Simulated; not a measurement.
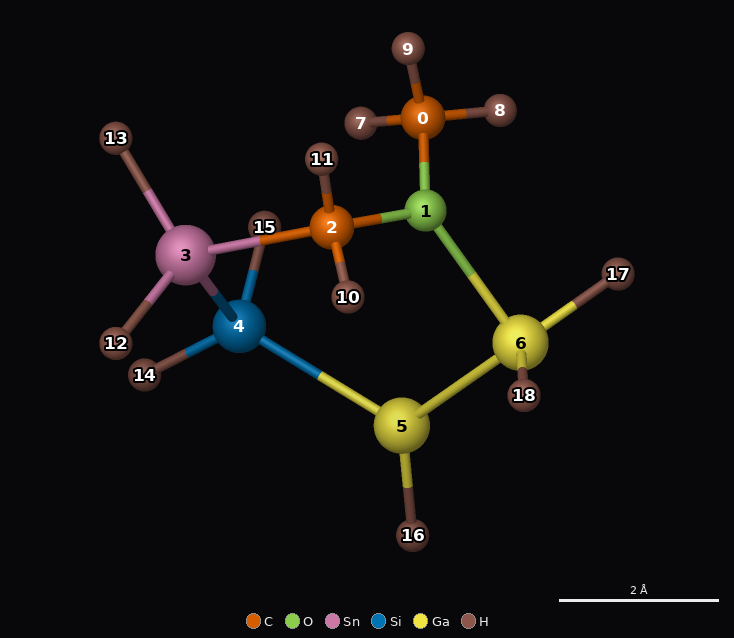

The structure as it stands in the input. Atoms are numbered from 0, in the order of the input.

Input file:

```yaml
crystal:
  periodic: [false, false, false]
  atoms:
    - {symbol: C, position_ang: [-1.650220, -1.020673, 0.513536]}
    - {symbol: O, position_ang: [-0.402220, -0.750234, 1.119245]}
    - {symbol: C, position_ang: [0.699375, -1.441659, 0.524006]}
    - {symbol: Sn, position_ang: [1.140160, -0.892746, -1.563976]}
    - {symbol: Si, position_ang: [0.215239, 1.468020, -1.968818]}
    - {symbol: Ga, position_ang: [0.416074, 2.573564, 0.191228]}
    - {symbol: Ga, position_ang: [-0.080373, 1.108857, 2.121767]}
    - {symbol: H, position_ang: [-1.670129, -0.656181, -0.520457]}
    - {symbol: H, position_ang: [-2.411512, -0.505868, 1.096964]}
    - {symbol: H, position_ang: [-1.840687, -2.097626, 0.522528]}
    - {symbol: H, position_ang: [1.566192, -1.201159, 1.139276]}
    - {symbol: H, position_ang: [0.513279, -2.517350, 0.602359]}
    - {symbol: H, position_ang: [2.845434, -1.008198, -1.667068]}
    - {symbol: H, position_ang: [0.484035, -2.125163, -2.559260]}
    - {symbol: H, position_ang: [0.828474, 2.020446, -3.211061]}
    - {symbol: H, position_ang: [-1.228579, 1.213150, -2.272705]}
    - {symbol: H, position_ang: [0.927877, 4.068829, 0.164558]}
    - {symbol: H, position_ang: [-1.506247, 1.161631, 2.798513]}
    - {symbol: H, position_ang: [1.153828, 0.602371, 2.969375]}
basis:
  gaussian: {orbitals: def2-SVP}
hamiltonian: {xc: {name: BLYP}}
md: {timestep: 0.5 fs, n_steps: 20, ensemble: nvt_langevin, temperature: 500, initial_velocities: maxwell_boltzmann, friction: 0.01, seed: 394}
```

Command:

```sh
dft run in.yaml --threads 4 --pin off --events-out ev --progress --plain --max-ram 66560MiB --backend cuda --devices 0, --max-vram 37GiB
```

Output (its end):

```
mean field -122760.68897907 eV, -4511.3721097972 hartree, gradient 2.2e-5 eV, S^2 0.000000; 0 other end points of the search recorded, 0 dependent functions left out
the calculation of the forces begins
reference -122760.68948411 eV, -4511.3721283570 hartree; 65, 65 occupied and 145, 145 virtual orbitals, 2352 factors
2352 factors; their error is unknown
mean field -122760.68897907 eV, -4511.3721097972 hartree, gradient 2.2e-5 eV, S^2 0.000000; 1 other end points of the search recorded, 0 dependent functions left out
the calculation of the forces begins
reference -122760.68948411 eV, -4511.3721283570 hartree; 65, 65 occupied and 145, 145 virtual orbitals, 2352 factors
md step    20: t =    10.00 fs  T =   310.2 K  F+E_penalty+E_count = -122760.68897907 eV  E_kin = 0.761796 eV  (32 SCF iters)
Total energy: -122760.68948411 eV, -4511.3721283570 hartree
Atom 0 at    -1.677280    -1.038227     0.549756 Å, force     0.738125    -0.462971     2.045165 eV/Å
Atom 1 at    -0.347201    -0.712915     1.094412 Å, force    -1.652953    -0.667866    -0.310391 eV/Å
Atom 2 at     0.682589    -1.455544     0.475747 Å, force     0.592503    -0.475143     0.222822 eV/Å
Atom 3 at     1.139804    -0.880140    -1.547367 Å, force     0.965851    -1.144021    -1.373801 eV/Å
Atom 4 at     0.224832     1.391164    -1.970317 Å, force    -0.997522     1.331232    -0.785306 eV/Å
Atom 5 at     0.351336     2.569779     0.159872 Å, force     0.535353     0.498037     0.210258 eV/Å
Atom 6 at    -0.040647     1.094537     2.127603 Å, force    -0.228200     0.274621     1.206007 eV/Å
Atom 7 at    -1.778109    -0.733015    -0.460639 Å, force    -0.022239     0.566760    -1.673861 eV/Å
Atom 8 at    -2.312608    -0.450165     1.202209 Å, force    -0.881913     0.139961     0.188022 eV/Å
Atom 9 at    -1.898263    -2.131459     0.635063 Å, force     0.191554     0.291277     0.128639 eV/Å
Atom 10 at     1.607502    -1.263792     1.027081 Å, force     0.238931     0.012341     0.388014 eV/Å
Atom 11 at     0.461106    -2.534074     0.523438 Å, force    -0.080545    -0.269306     0.151118 eV/Å
Atom 12 at     2.937093    -0.927323    -1.429724 Å, force    -0.612578    -0.124736    -0.324704 eV/Å
Atom 13 at     0.363090    -2.100317    -2.651284 Å, force     0.557381     0.380958     0.399219 eV/Å
Atom 14 at     0.706685     2.046897    -3.260332 Å, force     0.072663    -0.209659     0.239418 eV/Å
Atom 15 at    -1.267172     1.131842    -2.262284 Å, force     0.374131    -0.028091     0.118625 eV/Å
Atom 16 at     1.120958     4.015658     0.139241 Å, force    -0.301801    -0.297303    -0.005003 eV/Å
Atom 17 at    -1.354169     1.198814     3.185608 Å, force     0.611801    -0.144887    -0.725039 eV/Å
Atom 18 at     1.269844     0.414401     2.816140 Å, force    -0.100542     0.328795    -0.099204 eV/Å
Dipole moment:    -0.322490    -0.555241    -0.241125 e Å
```

Self-consistency was reached.

The run behind this (19 atoms in its input) took 42 s of wall time on one NVIDIA H100 GPU, with 4 threads of AMD EPYC 7R13. The host and GPU were shared, and the program was a development build.
